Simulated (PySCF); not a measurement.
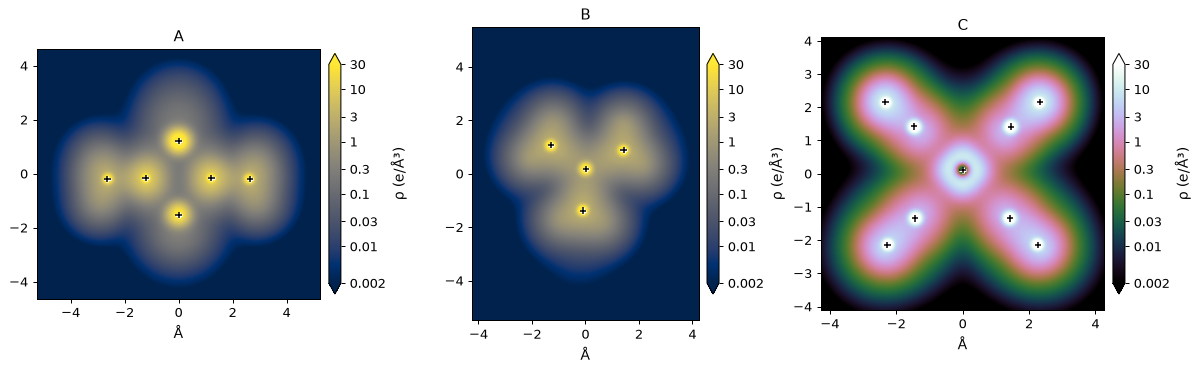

The electron density of 3 systems, each on a plane through atoms (crosses mark nuclei in the plane).

The calculation used CAM-B3LYP/def2-SVPD, SCF density, gas phase in PySCF.

System 1: C3H11BSi (SMILES CB(C)C[SiH3]), the plane of atoms C3, B2 and C4. Geometry: GFN2-xTB.

| atom | x (Å) | y (Å) | z (Å) |
| --- | --- | --- | --- |
| C | -1.2586 | 1.4070 | -0.2069 |
| B | -0.6003 | -0.0258 | -0.3115 |
| C | -1.4034 | -1.2998 | 0.1657 |
| C | 0.8644 | -0.1775 | -0.8262 |
| Si | 2.0783 | 0.0228 | 0.6353 |
| H | -0.9918 | 1.8378 | 0.7597 |
| H | -2.3458 | 1.3915 | -0.2457 |
| H | -0.9052 | 2.1060 | -0.9624 |
| H | -2.1147 | -1.0875 | 0.9617 |
| H | -0.7604 | -2.1143 | 0.4936 |
| H | -1.9882 | -1.6851 | -0.6711 |
| H | 1.1401 | 0.5709 | -1.5696 |
| H | 1.0610 | -1.1573 | -1.2628 |
| H | 3.4452 | -0.1619 | 0.1338 |
| H | 1.8090 | -0.9784 | 1.6717 |
| H | 1.9628 | 1.3607 | 1.2234 |

System 2: C2H9Al2ClO2, the plane of atoms O2, Al6 and O4. Geometry: GFN2-xTB.

```json
{"atom": "C", "x (Å)": "2.4990", "y (Å)": "-0.0526", "z (Å)": "-0.8928"}
{"atom": "O", "x (Å)": "1.1773", "y (Å)": "-0.0389", "z (Å)": "-0.3749"}
{"atom": "Al", "x (Å)": "0.1826", "y (Å)": "1.3093", "z (Å)": "0.3642"}
{"atom": "O", "x (Å)": "-1.1560", "y (Å)": "0.0615", "z (Å)": "0.3289"}
{"atom": "C", "x (Å)": "-2.5416", "y (Å)": "0.1643", "z (Å)": "0.6203"}
{"atom": "Al", "x (Å)": "-0.1090", "y (Å)": "-1.3569", "z (Å)": "-0.2242"}
{"atom": "Cl", "x (Å)": "-0.6576", "y (Å)": "-2.3352", "z (Å)": "-1.9138"}
{"atom": "H", "x (Å)": "2.5633", "y (Å)": "-0.7591", "z (Å)": "-1.7227"}
{"atom": "H", "x (Å)": "2.7610", "y (Å)": "0.9469", "z (Å)": "-1.2452"}
{"atom": "H", "x (Å)": "3.2024", "y (Å)": "-0.3528", "z (Å)": "-0.1149"}
{"atom": "H", "x (Å)": "-0.0882", "y (Å)": "2.3975", "z (Å)": "-0.6990"}
{"atom": "H", "x (Å)": "0.6271", "y (Å)": "1.5837", "z (Å)": "1.8133"}
{"atom": "H", "x (Å)": "-3.1035", "y (Å)": "-0.5174", "z (Å)": "-0.0211"}
{"atom": "H", "x (Å)": "-2.7258", "y (Å)": "-0.0950", "z (Å)": "1.6639"}
{"atom": "H", "x (Å)": "-2.8737", "y (Å)": "1.1889", "z (Å)": "0.4422"}
{"atom": "H", "x (Å)": "0.2352", "y (Å)": "-2.1351", "z (Å)": "1.0416"}
```

System 3: C6N2O4Ru (cis-Ru(CN)2(CO)4), the plane of atoms C2, Ru1 and C8. Geometry: PBE0-D3(BJ)/def2-SVP; core potentials replace the inner electrons of Ru.

```tsv
atom	x (Å)	y (Å)	z (Å)
Ru	-0.1078	-0.0030	-0.1111
C	-0.1078	-0.0208	1.9299
N	-0.1495	-0.0315	3.0906
C	0.0209	0.0148	-2.0678
O	0.1239	0.0265	-3.1952
C	1.9328	-0.0004	-0.0630
N	3.0941	-0.0005	-0.0744
C	-2.0670	-0.0074	-0.0260
O	-3.1964	-0.0107	0.0533
C	0.0472	1.9434	0.0648
O	0.1868	3.0526	0.2158
C	0.0541	-1.9524	0.0346
O	0.1993	-3.0627	0.1705
```

**Which map belongs to which system?**

Panel A is system 2, C2H9Al2ClO2: the plane holds C, O and Al. C–O (1.42 Å): ρ at the midpoint is about 2 e/Å³, with its minimum of 1.6 e/Å³ about 0.5 Å from C. Panel B is system 1, C3H11BSi: the plane holds C and B. C–B (1.56 Å): the density is about 1.4 e/Å³ at the midpoint. Panel C is system 3, C6N2O4Ru: the plane holds Ru, C, N and O. C–O (1.13 Å): ρ at the midpoint is about 4 e/Å³.

Time and hardware: 3 timed runs behind this (TDDFT CAM-B3LYP/def2-SVPD; inputs of 13 to 16 atoms) needed 63 s to 5.7 min of wall time each, on one thread of Arm Neoverse N1. The hosts were shared, so the times are rough.
